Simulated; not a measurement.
**Run report: CH₄AlCl₃, molecular dynamics (part 1 of 5)**

- system: CH₄AlCl₃
- method: RKS PBE0/def2-SVP

It belongs to a series of runs on one base structure; here: dynamics from the highest image of the converged band. Figures and captions count atoms from 1; the log counts them from 0 in places.

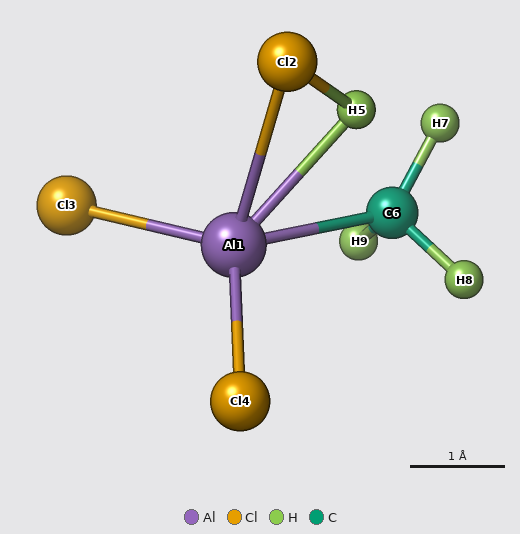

The structure as given in the input (ball-and-stick view, seen at a tilt; atoms are numbered from 1 in the order of the input). Sticks mark near contacts.

Input file
```yaml
crystal:
  periodic: [false, false, false]
  atoms:
    - { symbol: Al, position_ang: [-0.360846, -0.958474, 0.06042] }
    - { symbol: Cl, position_ang: [-2.199998, 0.568634, 0.295138] }
    - { symbol: Cl, position_ang: [-0.660806, -2.020515, -1.729902] }
    - { symbol: Cl, position_ang: [-0.139592, -2.034944, 1.851897] }
    - { symbol: H, position_ang: [-0.833107, 0.942124, 0.062949] }
    - { symbol: C, position_ang: [0.801941, 0.682617, -0.088839] }
    - { symbol: H, position_ang: [0.543088, 1.688627, -0.471056] }
    - { symbol: H, position_ang: [1.333707, 0.825391, 0.864278] }
    - { symbol: H, position_ang: [1.515614, 0.30644, -0.844989] }
basis:
  gaussian: { orbitals: def2-SVP }
hamiltonian:
  xc: pbe0
md:
  timestep: 0.5
  n_steps: 200
  ensemble: nve
  temperature: 100.0
  initial_velocities: maxwell_boltzmann
  seed: 7131
```

Run as:
```bash
dft run input.yaml --threads 2 --pin off --max-ram 3072MiB --backend cpu --events-out ev --progress --plain --runs-dir out
```

What the program printed
```
Engine: dft, x86_64-unknown-linux-gnu
Functional definition: PBE0
  parameter a = 0.25
  parameter kappa = 0.804
  parameter beta = 0.06672455060314922
  exchange = (1 - a)*pbe_x(kappa = kappa, mu = beta*pi^2/3) + a*exact_x
  correlation = pbe_c(beta = beta)
1069 factors; integrals over basis functions are off by at most 3.2e-4 eV
mean field evaluation 1: about -45235.5794 eV, gradient 4.2e1 eV
mean field evaluation 2: about -45233.8830 eV, gradient 4.7e1 eV
mean field evaluation 4: about -45239.9744 eV, gradient 1.5e0 eV
mean field evaluation 8: about -45239.9928 eV, gradient 4.4e-2 eV
mean field evaluation 16: about -45239.9928 eV, gradient 1.9e-5 eV
mean field -45239.99276683 eV, -1662.5390694125 hartree, gradient 1.9e-5 eV, S^2 0.000000; 0 other end points of the search recorded, 0 dependent functions left out
the calculation of the forces begins
reference -45239.99279400 eV, -1662.5390704109 hartree; 37, 37 occupied and 69, 69 virtual orbitals, 1069 factors
md step     0: t =     0.00 fs  T =   100.0 K  F+E_penalty+E_count = -45239.99276683 eV  E_kin = 0.090482 eV  conserved = -45239.90228483 eV  (25 SCF iters)
these checks for a lower state are left out or cut short: starts, cluster_reference, orbital_swaps, neighbouring_geometries, increment
1069 factors; integrals over basis functions are off by at most 3.2e-4 eV
mean field -45239.99048564 eV, -1662.5389855804 hartree, gradient 1.9e-5 eV, S^2 0.000000; 0 other end points of the search recorded, 0 dependent functions left out
the calculation of the forces begins
reference -45239.99051281 eV, -1662.5389865789 hartree; 37, 37 occupied and 69, 69 virtual orbitals, 1069 factors
md step     1: t =     0.50 fs  T =    97.5 K  F+E_penalty+E_count = -45239.99048564 eV  E_kin = 0.088245 eV  conserved = -45239.90224014 eV  (23 SCF iters)
[... from here on the SCF iterations and repeated set-up lines of each step are left out, up to the last step ...]
md step     2: t =     1.00 fs  T =    90.8 K  F+E_penalty+E_count = -45239.98428495 eV  E_kin = 0.082171 eV  conserved = -45239.90211426 eV  (23 SCF iters)
md step     3: t =     1.50 fs  T =    82.0 K  F+E_penalty+E_count = -45239.97614399 eV  E_kin = 0.074194 eV  conserved = -45239.90194964 eV  (23 SCF iters)
md step     4: t =     2.00 fs  T =    73.9 K  F+E_penalty+E_count = -45239.96864200 eV  E_kin = 0.066838 eV  conserved = -45239.90180386 eV  (23 SCF iters)
md step     5: t =     2.50 fs  T =    68.9 K  F+E_penalty+E_count = -45239.96405769 eV  E_kin = 0.062329 eV  conserved = -45239.90172905 eV  (22 SCF iters)
md step     6: t =     3.00 fs  T =    68.3 K  F+E_penalty+E_count = -45239.96355753 eV  E_kin = 0.061805 eV  conserved = -45239.90175203 eV  (22 SCF iters)
md step     7: t =     3.50 fs  T =    71.8 K  F+E_penalty+E_count = -45239.96678559 eV  E_kin = 0.064923 eV  conserved = -45239.90186232 eV  (22 SCF iters)
md step     8: t =     4.00 fs  T =    77.4 K  F+E_penalty+E_count = -45239.97202117 eV  E_kin = 0.070003 eV  conserved = -45239.90201811 eV  (23 SCF iters)
md step     9: t =     4.50 fs  T =    82.5 K  F+E_penalty+E_count = -45239.97682576 eV  E_kin = 0.074662 eV  conserved = -45239.90216348 eV  (23 SCF iters)
md step    10: t =     5.00 fs  T =    84.7 K  F+E_penalty+E_count = -45239.97891531 eV  E_kin = 0.076666 eV  conserved = -45239.90224906 eV  (23 SCF iters)
md step    11: t =     5.50 fs  T =    82.5 K  F+E_penalty+E_count = -45239.97693743 eV  E_kin = 0.074690 eV  conserved = -45239.90224728 eV  (23 SCF iters)
md step    12: t =     6.00 fs  T =    76.0 K  F+E_penalty+E_count = -45239.97090982 eV  E_kin = 0.068751 eV  conserved = -45239.90215917 eV  (23 SCF iters)
md step    13: t =     6.50 fs  T =    66.5 K  F+E_penalty+E_count = -45239.96220746 eV  E_kin = 0.060194 eV  conserved = -45239.90201319 eV  (24 SCF iters)
md step    14: t =     7.00 fs  T =    56.7 K  F+E_penalty+E_count = -45239.95311590 eV  E_kin = 0.051259 eV  conserved = -45239.90185683 eV  (23 SCF iters)
md step    15: t =     7.50 fs  T =    49.0 K  F+E_penalty+E_count = -45239.94608414 eV  E_kin = 0.044342 eV  conserved = -45239.90174203 eV  (22 SCF iters)
md step    16: t =     8.00 fs  T =    45.5 K  F+E_penalty+E_count = -45239.94290885 eV  E_kin = 0.041201 eV  conserved = -45239.90170765 eV  (23 SCF iters)
md step    17: t =     8.50 fs  T =    46.8 K  F+E_penalty+E_count = -45239.94412816 eV  E_kin = 0.042363 eV  conserved = -45239.90176478 eV  (22 SCF iters)
md step    18: t =     9.00 fs  T =    51.9 K  F+E_penalty+E_count = -45239.94884951 eV  E_kin = 0.046957 eV  conserved = -45239.90189243 eV  (23 SCF iters)
md step    19: t =     9.50 fs  T =    58.6 K  F+E_penalty+E_count = -45239.95507464 eV  E_kin = 0.053028 eV  conserved = -45239.90204628 eV  (24 SCF iters)
md step    20: t =    10.00 fs  T =    64.3 K  F+E_penalty+E_count = -45239.96039141 eV  E_kin = 0.058216 eV  conserved = -45239.90217501 eV  (23 SCF iters)
md step    21: t =    10.50 fs  T =    66.9 K  F+E_penalty+E_count = -45239.96278018 eV  E_kin = 0.060544 eV  conserved = -45239.90223652 eV  (25 SCF iters)
md step    22: t =    11.00 fs  T =    65.3 K  F+E_penalty+E_count = -45239.96127539 eV  E_kin = 0.059065 eV  conserved = -45239.90221083 eV  (24 SCF iters)
md step    23: t =    11.50 fs  T =    59.9 K  F+E_penalty+E_count = -45239.95628682 eV  E_kin = 0.054182 eV  conserved = -45239.90210439 eV  (23 SCF iters)
md step    24: t =    12.00 fs  T =    52.5 K  F+E_penalty+E_count = -45239.94949074 eV  E_kin = 0.047540 eV  conserved = -45239.90195059 eV  (23 SCF iters)
md step    25: t =    12.50 fs  T =    45.9 K  F+E_penalty+E_count = -45239.94329862 eV  E_kin = 0.041497 eV  conserved = -45239.90180133 eV  (23 SCF iters)
md step    26: t =    13.00 fs  T =    42.4 K  F+E_penalty+E_count = -45239.94004237 eV  E_kin = 0.038332 eV  conserved = -45239.90171032 eV  (23 SCF iters)
md step    27: t =    13.50 fs  T =    43.6 K  F+E_penalty+E_count = -45239.94113878 eV  E_kin = 0.039426 eV  conserved = -45239.90171252 eV  (23 SCF iters)
md step    28: t =    14.00 fs  T =    49.4 K  F+E_penalty+E_count = -45239.94655102 eV  E_kin = 0.044742 eV  conserved = -45239.90180867 eV  (23 SCF iters)
md step    29: t =    14.50 fs  T =    58.4 K  F+E_penalty+E_count = -45239.95477950 eV  E_kin = 0.052815 eV  conserved = -45239.90196407 eV  (24 SCF iters)
md step    30: t =    15.00 fs  T =    67.7 K  F+E_penalty+E_count = -45239.96340071 eV  E_kin = 0.061278 eV  conserved = -45239.90212248 eV  (23 SCF iters)
md step    31: t =    15.50 fs  T =    74.8 K  F+E_penalty+E_count = -45239.96994151 eV  E_kin = 0.067714 eV  conserved = -45239.90222788 eV  (23 SCF iters)
md step    32: t =    16.00 fs  T =    77.9 K  F+E_penalty+E_count = -45239.97275288 eV  E_kin = 0.070508 eV  conserved = -45239.90224446 eV  (23 SCF iters)
md step    33: t =    16.50 fs  T =    76.7 K  F+E_penalty+E_count = -45239.97157308 eV  E_kin = 0.069405 eV  conserved = -45239.90216761 eV  (23 SCF iters)
md step    34: t =    17.00 fs  T =    72.5 K  F+E_penalty+E_count = -45239.96760300 eV  E_kin = 0.065579 eV  conserved = -45239.90202431 eV  (23 SCF iters)
md step    35: t =    17.50 fs  T =    67.7 K  F+E_penalty+E_count = -45239.96308341 eV  E_kin = 0.061219 eV  conserved = -45239.90186404 eV  (23 SCF iters)
md step    36: t =    18.00 fs  T =    65.0 K  F+E_penalty+E_count = -45239.96052088 eV  E_kin = 0.058779 eV  conserved = -45239.90174166 eV  (23 SCF iters)
md step    37: t =    18.50 fs  T =    66.5 K  F+E_penalty+E_count = -45239.96183062 eV  E_kin = 0.060133 eV  conserved = -45239.90169759 eV  (23 SCF iters)
md step    38: t =    19.00 fs  T =    72.9 K  F+E_penalty+E_count = -45239.96770439 eV  E_kin = 0.065961 eV  conserved = -45239.90174298 eV  (23 SCF iters)
md step    39: t =    19.50 fs  T =    83.5 K  F+E_penalty+E_count = -45239.97743155 eV  E_kin = 0.075574 eV  conserved = -45239.90185751 eV  (23 SCF iters)
md step    40: t =    20.00 fs  T =    96.4 K  F+E_penalty+E_count = -45239.98921578 eV  E_kin = 0.087218 eV  conserved = -45239.90199816 eV  (23 SCF iters)
md step    41: t =    20.50 fs  T =   109.1 K  F+E_penalty+E_count = -45240.00084474 eV  E_kin = 0.098729 eV  conserved = -45239.90211596 eV  (28 SCF iters)
md step    42: t =    21.00 fs  T =   119.7 K  F+E_penalty+E_count = -45240.01046279 eV  E_kin = 0.108292 eV  conserved = -45239.90217068 eV  (28 SCF iters)
md step    43: t =    21.50 fs  T =   127.2 K  F+E_penalty+E_count = -45240.01721164 eV  E_kin = 0.115071 eV  conserved = -45239.90214064 eV  (24 SCF iters)
md step    44: t =    22.00 fs  T =   132.1 K  F+E_penalty+E_count = -45240.02157557 eV  E_kin = 0.119547 eV  conserved = -45239.90202814 eV  (28 SCF iters)
md step    45: t =    22.50 fs  T =   136.5 K  F+E_penalty+E_count = -45240.02534183 eV  E_kin = 0.123481 eV  conserved = -45239.90186067 eV  (28 SCF iters)
md step    46: t =    23.00 fs  T =   143.1 K  F+E_penalty+E_count = -45240.03116136 eV  E_kin = 0.129475 eV  conserved = -45239.90168648 eV  (28 SCF iters)
md step    47: t =    23.50 fs  T =   155.0 K  F+E_penalty+E_count = -45240.04179072 eV  E_kin = 0.140229 eV  conserved = -45239.90156145 eV  (28 SCF iters)
md step    48: t =    24.00 fs  T =   174.3 K  F+E_penalty+E_count = -45240.05922462 eV  E_kin = 0.157694 eV  conserved = -45239.90153053 eV  (28 SCF iters)
md step    49: t =    24.50 fs  T =   201.6 K  F+E_penalty+E_count = -45240.08401334 eV  E_kin = 0.182403 eV  conserved = -45239.90161068 eV  (28 SCF iters)
md step    50: t =    25.00 fs  T =   235.7 K  F+E_penalty+E_count = -45240.11502522 eV  E_kin = 0.213240 eV  conserved = -45239.90178547 eV  (28 SCF iters)
md step    51: t =    25.50 fs  T =   273.8 K  F+E_penalty+E_count = -45240.14973080 eV  E_kin = 0.247715 eV  conserved = -45239.90201602 eV  (28 SCF iters)
md step    52: t =    26.00 fs  T =   312.3 K  F+E_penalty+E_count = -45240.18484178 eV  E_kin = 0.282580 eV  conserved = -45239.90226158 eV  (29 SCF iters)
md step    53: t =    26.50 fs  T =   347.6 K  F+E_penalty+E_count = -45240.21698947 eV  E_kin = 0.314490 eV  conserved = -45239.90249906 eV  (28 SCF iters)
md step    54: t =    27.00 fs  T =   376.2 K  F+E_penalty+E_count = -45240.24315674 eV  E_kin = 0.340432 eV  conserved = -45239.90272514 eV  (28 SCF iters)
md step    55: t =    27.50 fs  T =   395.5 K  F+E_penalty+E_count = -45240.26080808 eV  E_kin = 0.357870 eV  conserved = -45239.90293842 eV  (28 SCF iters)
md step    56: t =    28.00 fs  T =   403.3 K  F+E_penalty+E_count = -45240.26797868 eV  E_kin = 0.364876 eV  conserved = -45239.90310274 eV  (28 SCF iters)
md step    57: t =    28.50 fs  T =   398.7 K  F+E_penalty+E_count = -45240.26383817 eV  E_kin = 0.360722 eV  conserved = -45239.90311584 eV  (28 SCF iters)
md step    58: t =    29.00 fs  T =   383.8 K  F+E_penalty+E_count = -45240.25012482 eV  E_kin = 0.347290 eV  conserved = -45239.90283489 eV  (28 SCF iters)
md step    59: t =    29.50 fs  T =   365.6 K  F+E_penalty+E_count = -45240.23298721 eV  E_kin = 0.330783 eV  conserved = -45239.90220433 eV  (28 SCF iters)
md step    60: t =    30.00 fs  T =   355.8 K  F+E_penalty+E_count = -45240.22337424 eV  E_kin = 0.321950 eV  conserved = -45239.90142398 eV  (28 SCF iters)
md step    61: t =    30.50 fs  T =   367.8 K  F+E_penalty+E_count = -45240.23373352 eV  E_kin = 0.332786 eV  conserved = -45239.90094722 eV  (26 SCF iters)
md step    62: t =    31.00 fs  T =   409.1 K  F+E_penalty+E_count = -45240.27131727 eV  E_kin = 0.370151 eV  conserved = -45239.90116661 eV  (28 SCF iters)
md step    63: t =    31.50 fs  T =   475.9 K  F+E_penalty+E_count = -45240.33264881 eV  E_kin = 0.430618 eV  conserved = -45239.90203090 eV  (28 SCF iters)
md step    64: t =    32.00 fs  T =   554.1 K  F+E_penalty+E_count = -45240.40437758 eV  E_kin = 0.501323 eV  conserved = -45239.90305494 eV  (28 SCF iters)
md step    65: t =    32.50 fs  T =   626.2 K  F+E_penalty+E_count = -45240.47035169 eV  E_kin = 0.566626 eV  conserved = -45239.90372609 eV  (28 SCF iters)
md step    66: t =    33.00 fs  T =   680.2 K  F+E_penalty+E_count = -45240.51927242 eV  E_kin = 0.615425 eV  conserved = -45239.90384716 eV  (28 SCF iters)
md step    67: t =    33.50 fs  T =   712.2 K  F+E_penalty+E_count = -45240.54796513 eV  E_kin = 0.644424 eV  conserved = -45239.90354129 eV  (28 SCF iters)
md step    68: t =    34.00 fs  T =   726.0 K  F+E_penalty+E_count = -45240.55991518 eV  E_kin = 0.656859 eV  conserved = -45239.90305585 eV  (28 SCF iters)
md step    69: t =    34.50 fs  T =   728.5 K  F+E_penalty+E_count = -45240.56174228 eV  E_kin = 0.659151 eV  conserved = -45239.90259108 eV  (28 SCF iters)
md step    70: t =    35.00 fs  T =   727.1 K  F+E_penalty+E_count = -45240.56015961 eV  E_kin = 0.657920 eV  conserved = -45239.90223996 eV  (28 SCF iters)
md step    71: t =    35.50 fs  T =   727.7 K  F+E_penalty+E_count = -45240.56043910 eV  E_kin = 0.658432 eV  conserved = -45239.90200730 eV  (28 SCF iters)
md step    72: t =    36.00 fs  T =   734.2 K  F+E_penalty+E_count = -45240.56619369 eV  E_kin = 0.664337 eV  conserved = -45239.90185657 eV  (28 SCF iters)
md step    73: t =    36.50 fs  T =   749.4 K  F+E_penalty+E_count = -45240.57983415 eV  E_kin = 0.678087 eV  conserved = -45239.90174760 eV  (28 SCF iters)
md step    74: t =    37.00 fs  T =   775.3 K  F+E_penalty+E_count = -45240.60312819 eV  E_kin = 0.701470 eV  conserved = -45239.90165828 eV  (28 SCF iters)
md step    75: t =    37.50 fs  T =   813.3 K  F+E_penalty+E_count = -45240.63750934 eV  E_kin = 0.735914 eV  conserved = -45239.90159503 eV  (28 SCF iters)
md step    76: t =    38.00 fs  T =   864.7 K  F+E_penalty+E_count = -45240.68396870 eV  E_kin = 0.782374 eV  conserved = -45239.90159495 eV  (28 SCF iters)
md step    77: t =    38.50 fs  T =   929.2 K  F+E_penalty+E_count = -45240.74249651 eV  E_kin = 0.840776 eV  conserved = -45239.90172017 eV  (28 SCF iters)
md step    78: t =    39.00 fs  T =  1004.8 K  F+E_penalty+E_count = -45240.81117199 eV  E_kin = 0.909131 eV  conserved = -45239.90204072 eV  (28 SCF iters)
md step    79: t =    39.50 fs  T =  1085.9 K  F+E_penalty+E_count = -45240.88518256 eV  E_kin = 0.982582 eV  conserved = -45239.90260045 eV  (27 SCF iters)
md step    80: t =    40.00 fs  T =  1163.7 K  F+E_penalty+E_count = -45240.95630806 eV  E_kin = 1.052946 eV  conserved = -45239.90336240 eV  (25 SCF iters)
md step    81: t =    40.50 fs  T =  1226.3 K  F+E_penalty+E_count = -45241.01368877 eV  E_kin = 1.109546 eV  conserved = -45239.90414326 eV  (27 SCF iters)
md step    82: t =    41.00 fs  T =  1262.3 K  F+E_penalty+E_count = -45241.04678428 eV  E_kin = 1.142199 eV  conserved = -45239.90458553 eV  (28 SCF iters)
md step    83: t =    41.50 fs  T =  1267.1 K  F+E_penalty+E_count = -45241.05074240 eV  E_kin = 1.146469 eV  conserved = -45239.90427345 eV  (28 SCF iters)
md step    84: t =    42.00 fs  T =  1247.9 K  F+E_penalty+E_count = -45241.03221400 eV  E_kin = 1.129144 eV  conserved = -45239.90307047 eV  (28 SCF iters)
md step    85: t =    42.50 fs  T =  1225.8 K  F+E_penalty+E_count = -45241.01064752 eV  E_kin = 1.109159 eV  conserved = -45239.90148869 eV  (27 SCF iters)
md step    86: t =    43.00 fs  T =  1226.4 K  F+E_penalty+E_count = -45241.01021234 eV  E_kin = 1.109664 eV  conserved = -45239.90054807 eV  (28 SCF iters)
md step    87: t =    43.50 fs  T =  1264.4 K  F+E_penalty+E_count = -45241.04497299 eV  E_kin = 1.144048 eV  conserved = -45239.90092463 eV  (28 SCF iters)
md step    88: t =    44.00 fs  T =  1334.0 K  F+E_penalty+E_count = -45241.10931179 eV  E_kin = 1.207040 eV  conserved = -45239.90227196 eV  (28 SCF iters)
md step    89: t =    44.50 fs  T =  1413.7 K  F+E_penalty+E_count = -45241.18276808 eV  E_kin = 1.279140 eV  conserved = -45239.90362787 eV  (28 SCF iters)
md step    90: t =    45.00 fs  T =  1480.5 K  F+E_penalty+E_count = -45241.24388968 eV  E_kin = 1.339573 eV  conserved = -45239.90431630 eV  (28 SCF iters)
md step    91: t =    45.50 fs  T =  1521.1 K  F+E_penalty+E_count = -45241.28062181 eV  E_kin = 1.376342 eV  conserved = -45239.90427946 eV  (28 SCF iters)
md step    92: t =    46.00 fs  T =  1534.2 K  F+E_penalty+E_count = -45241.29194532 eV  E_kin = 1.388142 eV  conserved = -45239.90380334 eV  (28 SCF iters)
md step    93: t =    46.50 fs  T =  1526.2 K  F+E_penalty+E_count = -45241.28409324 eV  E_kin = 1.380910 eV  conserved = -45239.90318343 eV  (28 SCF iters)
md step    94: t =    47.00 fs  T =  1507.0 K  F+E_penalty+E_count = -45241.26615765 eV  E_kin = 1.363564 eV  conserved = -45239.90259389 eV  (28 SCF iters)
md step    95: t =    47.50 fs  T =  1486.6 K  F+E_penalty+E_count = -45241.24724598 eV  E_kin = 1.345136 eV  conserved = -45239.90210996 eV  (28 SCF iters)
md step    96: t =    48.00 fs  T =  1473.6 K  F+E_penalty+E_count = -45241.23508663 eV  E_kin = 1.333322 eV  conserved = -45239.90176489 eV  (28 SCF iters)
md step    97: t =    48.50 fs  T =  1474.0 K  F+E_penalty+E_count = -45241.23532488 eV  E_kin = 1.333737 eV  conserved = -45239.90158778 eV  (28 SCF iters)
md step    98: t =    49.00 fs  T =  1491.3 K  F+E_penalty+E_count = -45241.25095417 eV  E_kin = 1.349338 eV  conserved = -45239.90161634 eV  (25 SCF iters)
md step    99: t =    49.50 fs  T =  1524.9 K  F+E_penalty+E_count = -45241.28169016 eV  E_kin = 1.379800 eV  conserved = -45239.90189052 eV  (28 SCF iters)
md step   100: t =    50.00 fs  T =  1570.4 K  F+E_penalty+E_count = -45241.32339202 eV  E_kin = 1.420962 eV  conserved = -45239.90243038 eV  (27 SCF iters)
md step   101: t =    50.50 fs  T =  1618.8 K  F+E_penalty+E_count = -45241.36788671 eV  E_kin = 1.464692 eV  conserved = -45239.90319470 eV  (28 SCF iters)
md step   102: t =    51.00 fs  T =  1657.6 K  F+E_penalty+E_count = -45241.40382300 eV  E_kin = 1.499799 eV  conserved = -45239.90402430 eV  (28 SCF iters)
md step   103: t =    51.50 fs  T =  1674.1 K  F+E_penalty+E_count = -45241.41936462 eV  E_kin = 1.514765 eV  conserved = -45239.90459946 eV  (28 SCF iters)
md step   104: t =    52.00 fs  T =  1660.7 K  F+E_penalty+E_count = -45241.40717084 eV  E_kin = 1.502665 eV  conserved = -45239.90450573 eV  (28 SCF iters)
md step   105: t =    52.50 fs  T =  1621.2 K  F+E_penalty+E_count = -45241.37038038 eV  E_kin = 1.466864 eV  conserved = -45239.90351647 eV  (27 SCF iters)
md step   106: t =    53.00 fs  T =  1573.0 K  F+E_penalty+E_count = -45241.32529278 eV  E_kin = 1.423300 eV  conserved = -45239.90199229 eV  (28 SCF iters)
md step   107: t =    53.50 fs  T =  1541.1 K  F+E_penalty+E_count = -45241.29530959 eV  E_kin = 1.394404 eV  conserved = -45239.90090528 eV  (28 SCF iters)
md step   108: t =    54.00 fs  T =  1542.3 K  F+E_penalty+E_count = -45241.29656948 eV  E_kin = 1.395488 eV  conserved = -45239.90108184 eV  (27 SCF iters)
md step   109: t =    54.50 fs  T =  1573.7 K  F+E_penalty+E_count = -45241.32622106 eV  E_kin = 1.423871 eV  conserved = -45239.90234980 eV  (27 SCF iters)
md step   110: t =    55.00 fs  T =  1614.9 K  F+E_penalty+E_count = -45241.36491397 eV  E_kin = 1.461179 eV  conserved = -45239.90373512 eV  (28 SCF iters)
md step   111: t =    55.50 fs  T =  1642.7 K  F+E_penalty+E_count = -45241.39081720 eV  E_kin = 1.486384 eV  conserved = -45239.90443287 eV  (28 SCF iters)
md step   112: t =    56.00 fs  T =  1643.9 K  F+E_penalty+E_count = -45241.39179120 eV  E_kin = 1.487466 eV  conserved = -45239.90432480 eV  (28 SCF iters)
```

Cost: the PBE0/def2-SVP dynamics run behind this (9 atoms in its input) needed 5.8 min of wall time on 2 threads of Intel Xeon 6975P-C (Granite Rapids), with a peak memory of 0.27 GiB. The host was shared with other jobs. The program was a development build.
